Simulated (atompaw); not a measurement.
# Run report: Ce, pseudopotential generation

System: cerium (Ce, Z = 58), core [Kr], reference valence 4d10 4f1 5s2 5p6 5d0 6s0 6p0 (an ion of charge +3), valence charge 22.
Method: PAW (atompaw) potential, PBE, scalar-relativistic, made with atompaw 4.2.0.5.

**Key numbers**

- outcome: generated, with a spurious state above the valence levels
- cutoffs needed: 230 Ry and over 300 Ry (the cutoffs, on a coarse ladder, from which the occupation-weighted sum of valence levels, in a spherical-Bessel basis at the reference potential, stays within 10 and 1 mRy of its value at 400 Ry); ghost states and empty shells don't enter this sum
- ghost test: no ghost state below the valence levels in the s, p, d, f channels (spherical-Bessel basis up to 400 Ry, 20 bohr box)
- lowest eigenvalue of the overlap operator S in a Bessel basis (separate test): 0.0051 (p channel)
- overlap eigenvalues printed by atompaw (projector basis): 0.00547, 0.342, 0.624, 2.79, 10.4, 26.9, 60.3, 2.69e+03
- warning: the pseudo core plus compensation charge is negative at some radii, so no UPF file was written
- share of each valence orbital outside the PAW sphere: 5s 1 %, 6s 71 %, 5p 4 %, 6p 84 %, 4d 0 %, 5d 24 %, 4f 1 %
- clearest signs, in the scattering phases, of states that the all-electron atom lacks: s near 0.3 Ry
- range over which the phases arctan(r u′/u) at the test radius agree within 0.05 rad (a looser test near the poles than one of phase shifts): s: up to about -0.9 Ry; p: over the whole range computed; d: up to about 1.2 Ry; f: up to about 4.0 Ry
- valence energy, all-electron and PAW: −786.0679 and −786.0720 Ry
- hardware: 1 CPU thread, shared host
- wall time: 5 s

**Remarks**

The Bessel test looks below the valence levels only. The scattering phases show an s state near 0.3 Ry, 1.8 Ry above the channel's reference energy, that the all-electron atom lacks, which is too close to the valence region for the potential to be used. The overlap operator is close to singular, which makes the set fragile in plane-wave runs.

**Input file**
```
Ce 58
GGA-PBE scalarrelativistic loggrid 2001 logderivrange -12 5 426
6 6 5 4 0 0
6 0 0
6 1 0
5 2 0
4 3 1
0 0 0
c
c
c
c
v
v
c
c
c
v
v
c
v
v
v
3
2.85 1.42 2.45 1.75
n
n
n
y
-1.35
n
custom rrkj vanderbiltortho besselshape
4 0.5 troulliermartins
1.70
2.85
2.75
2.85
0.85
2.85
1.00
1.00
```

The lines that ask for output files, and the closing END, are left off the end of the input.

Run as:
```bash
atompaw < Ce.input > Ce.log
```

**Output**
```
 Completed calculations for Ce (AE)

 Exchange-correlation type: GGA, Perdew-Burke-Ernzerhof

 Radial integration grid is logarithmic
 r0 =   1.1590330E-04 h =   6.7223912E-03   n =      2001 rmax =   8.0000000E+01

 Scalar relativistic calculation

 AEatom converged in  26 iterations
   nz     =  58.00
   delta  =       4.286155521318E-15

 All Electron Orbital energies:
  n  l      occupancy      energy
  1  0      2.0000000E+00 -2.9616231E+03
  2  0      2.0000000E+00 -4.7566156E+02
  3  0      2.0000000E+00 -1.0378687E+02
  4  0      2.0000000E+00 -2.2378450E+01
  5  0      2.0000000E+00 -4.6795651E+00
  6  0      0.0000000E+00 -1.5197143E+00
  2  1      6.0000000E+00 -4.2616747E+02
  3  1      6.0000000E+00 -8.8048366E+01
  4  1      6.0000000E+00 -1.7240970E+01
  5  1      6.0000000E+00 -3.3752041E+00
  6  1      0.0000000E+00 -1.1824086E+00
  3  2      1.0000000E+01 -6.5700856E+01
  4  2      1.0000000E+01 -9.8479237E+00
  5  2      0.0000000E+00 -1.7390707E+00
  4  3      1.0000000E+00 -2.1053721E+00

 Total energy
   Total                    :   -17718.24283633165760

 ---
 Completed calculations for Ce (SC)

 Exchange-correlation type: GGA, Perdew-Burke-Ernzerhof

 Radial integration grid is logarithmic
 r0 =   1.1590330E-04 h =   6.7223912E-03   n =      2001 rmax =   8.0000000E+01

 Scalar relativistic calculation

 SCatom converged in   4 iterations
   nz     =  58.00
   delta  =       1.491649565070E-17

 Valence Electron Orbital energies:
  n  l      occupancy      energy
   5  0      2.0000000E+00 -4.6795651E+00
   6  0      0.0000000E+00 -1.5197143E+00
   5  1      6.0000000E+00 -3.3752041E+00
   6  1      0.0000000E+00 -1.1824086E+00
   4  2      1.0000000E+01 -9.8479237E+00
   5  2      0.0000000E+00 -1.7390707E+00
   4  3      1.0000000E+00 -2.1053721E+00

 Total energy
   Total                    :   -17718.24283631203434
   Valence                  :     -786.06790345855518

 PAW parameters:
       lmax =            3
         rc =    2.8510330002164754
        irc =         1505
   rc_shape =    1.4265151260256079
    rc_vloc =    2.4590677096073787
    rc_core =    1.7570634250286583
   Vloc: Norm-conserving Troullier-Martins with l= 4;e=   5.0000E-01
   Projector type: RRKJ pseudization + Vanderbilt ortho.
   Bessel compensation charge shape zeroed at   1.4265E+00

 Number of basis functions     8
 No.   n  nodes  l      Energy         Cp coeff         Occ
  1    5    4    0   -0.4679565E+01  0.1789497E+00  0.2000000E+01
  2    6    5    0   -0.1519714E+01  0.3517030E+01  0.0000000E+00
  3    5    3    1   -0.3375204E+01 -0.2191957E+01  0.6000000E+01
  4    6    4    1   -0.1182409E+01 -0.1094893E+01  0.0000000E+00
  5    4    1    2   -0.9847924E+01 -0.6366664E-01  0.1000000E+02
  6    5    2    2   -0.1739071E+01  0.2603920E+01  0.0000000E+00
  7    4    0    3   -0.2105372E+01  0.1215596E+03  0.1000000E+01
  8  999    1    3   -0.1350000E+01  0.2338696E+03  0.0000000E+00

 Eigenvalues of overlap operator (in the basis of projectors):
    1        5.47082817E-03
    2        3.41705942E-01
    3        6.24275000E-01
    4        2.78918229E+00
    5        1.04234247E+01
    6        2.69236083E+01
    7        6.02949265E+01
    8        2.69134222E+03

 Orbital leakage outside PAW augmentation regions
   orb  is_core?  %out_of_sphere
   1 0    T           0.00
   2 0    T           0.00
   3 0    T           0.00
   4 0    T           0.00
   5 0    F           1.18
   6 0    F          71.31
   2 1    T           0.00
   3 1    T           0.00
   4 1    T           0.00
   5 1    F           4.06
   6 1    F          84.38
   3 2    T          -0.00
   4 2    F           0.00
   5 2    F          24.45
   4 3    F           1.16

 Summary of PAW energies
   Total valence energy     :   -786.07196673936505
   Smooth energy            :    435.05057216373029
   One center               :  -1221.12253890309535
   Smooth kinetic           :    241.44563190511980
   Vloc energy              :    113.77706254483464
   Smooth exch-corr         :    -34.47487398541320
   One-center xc            :   -382.69040182948885

  Detected negative values for pseudo core + nhat
    which may cause trouble
  Please try reducing rc_core and or adjusting compensation charge shape
```

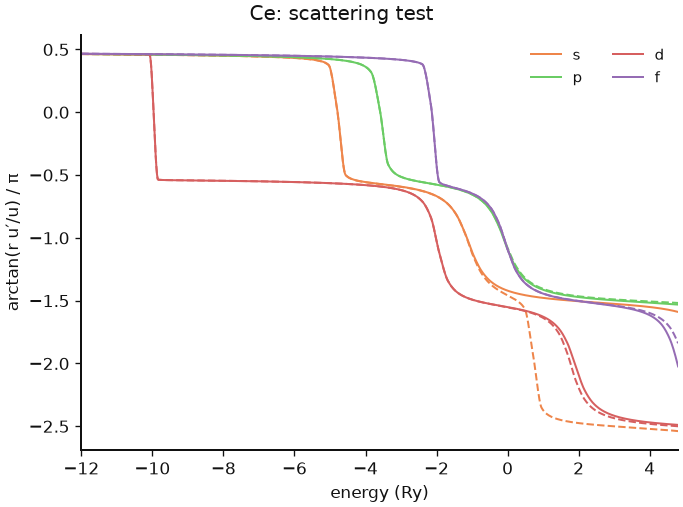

*Unwrapped phase arctan(r u′/u) in units of π against energy, all-electron (solid) and pseudo (dashed); the pseudo phase is matched to the all-electron one at the reference energy. Here u = r R(r). A near-vertical step is a level narrower than the spacing of the points behind the curves.*

- First channel to depart above its reference energy: the s channel: its phase error passes 0.05 rad 0.6 Ry above its reference energy, against 2.9 Ry for d.
- Ghost states: Going away from the reference energies, the phases part by more than π/2 in: s at about 0.7 Ry (above its reference energy, pseudo phase lower). Such a step is either a state that only one of the two atoms has or an ordinary level shifted in energy. The separate test gives: no ghost state below the valence levels in the s, p, d, f channels.

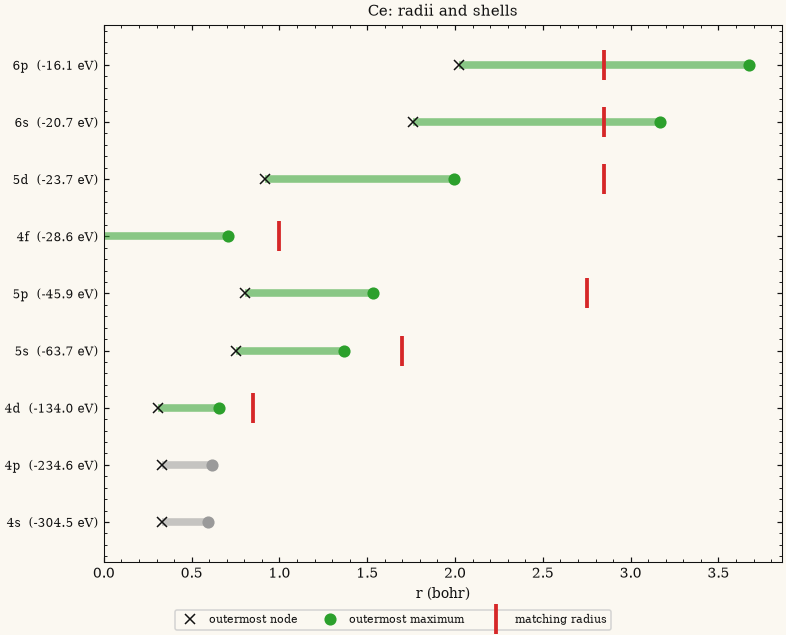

*Outer shells of the all-electron reference atom: each bar runs from the outermost node (or the nucleus) to the outermost maximum of u(r); the tick is the radius chosen for the pseudo-wave. Shells without a tick have no pseudo-wave of their own. Levels, nodes and maxima are from ld1.x, scalar-relativistic.*

- Radii against the shells: 4d: 0.85 bohr, outside the maximum; 5s: 1.70 bohr, outside the maximum; 5p: 2.75 bohr, outside the maximum; 4f: 1.00 bohr, outside the maximum; 5d: 2.85 bohr, outside the maximum; 6s: 2.85 bohr, between node and maximum; 6p: 2.85 bohr, between node and maximum.

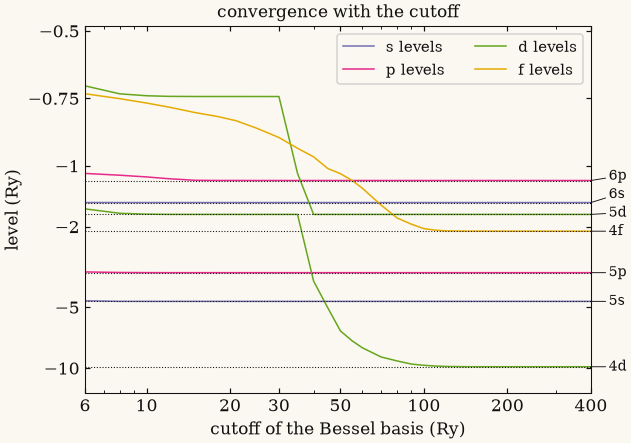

*The pseudo-atom Hamiltonian at the reference potential is diagonalised in spherical Bessel functions (20 bohr box) up to the cutoff. Curves: the lowest levels of each channel that holds a bound state. Dotted lines: the all-electron valence levels.*

- Ghost states: no ghost state below the valence levels in the s, p, d, f channels. The curves of the valence states settle on the dotted lines.
- All-electron valence levels: 5s: -4.7 Ry; 6s: -1.52 Ry; 5p: -3.4 Ry; 6p: -1.18 Ry; 4d: -9.8 Ry; 5d: -1.74 Ry; 4f: -2.11 Ry.

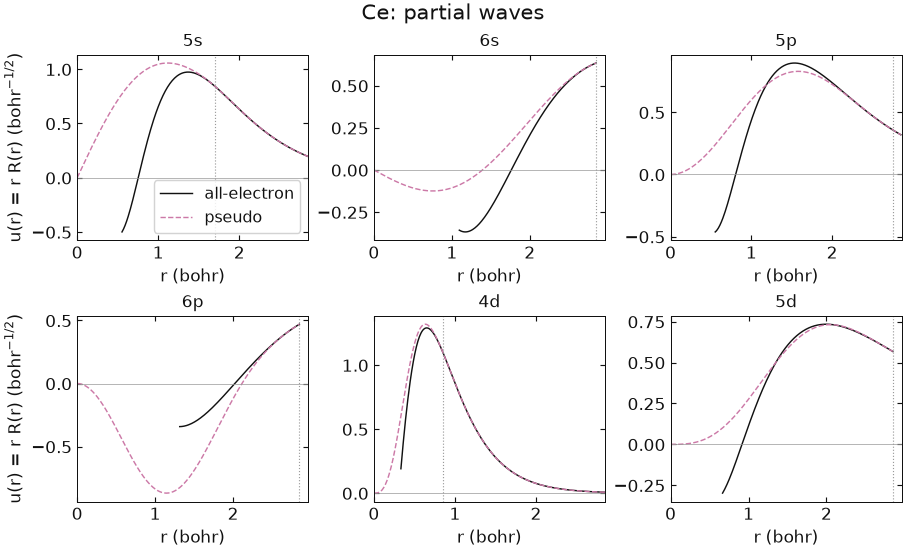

*Partial waves u(r) = r R(r), all-electron (solid) and pseudo (dashed). Dotted lines mark the matching radii. The innermost oscillations of some all-electron curves aren't drawn.*

Pseudo-waves: 5s has no node; 6s has a node at about 1.4 bohr; 5p has no node; 6p has a node at about 2.1 bohr; 4d has no node; 5d has no node. A node in 6s and 6p is allowed, since a lower shell of the same l is also in the valence. 5d has no node although a lower shell of the same l is in the valence; a PAW or ultrasoft set allows that, since orthogonality runs through the overlap operator.
